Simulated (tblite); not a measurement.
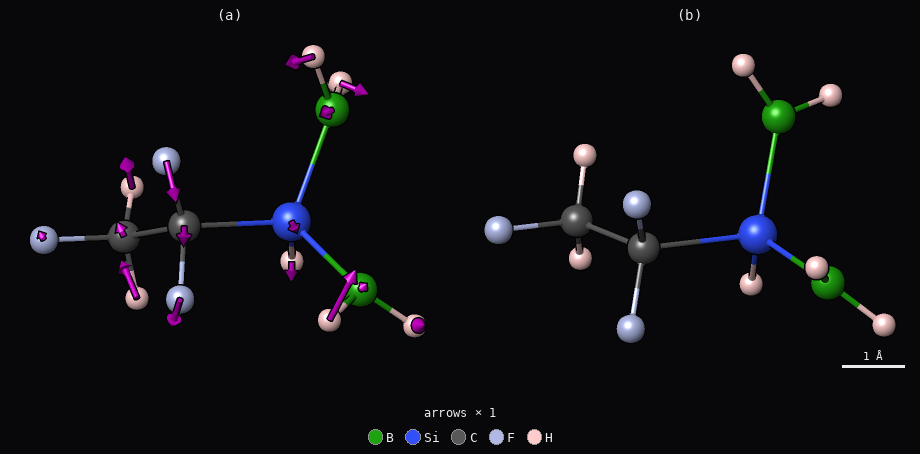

The structure of C2H7B2F3Si before (left) and after (right) a relaxation, at one scale. The purple arrows give the displacements, at their true length.

The picture is a ball-and-stick view, seen at a tilt.

All numbers below come from GFN2-xTB geometry optimisation, gas phase in tblite. 

### What changed between the two?

The atom that moves furthest after the best rigid fit is an H atom (1.00 Å). By element the largest moves are H 1.00 Å, F 0.75 Å, C 0.37 Å, B 0.33 Å, Si 0.25 Å. Near-neighbour distances that change, for instance: C–Si 1.861 → 1.975 Å, B–H 1.205 → 1.169 Å, C–F 1.404 → 1.373 Å, B–Si 1.936 → 1.959 Å. Among the angles between lasting bonds that change: C–Si–H 108.4° → 99.0°, B–Si–H 106.7° → 115.1°, Si–C–C 109.3° → 114.9°. Among other motions, groups turn about C–Si by about 30°. After 149 geometry steps the energy has fallen by 74.7 kJ/mol. Cost: 1 s on 1 thread of Arm Neoverse V1, on a shared host.
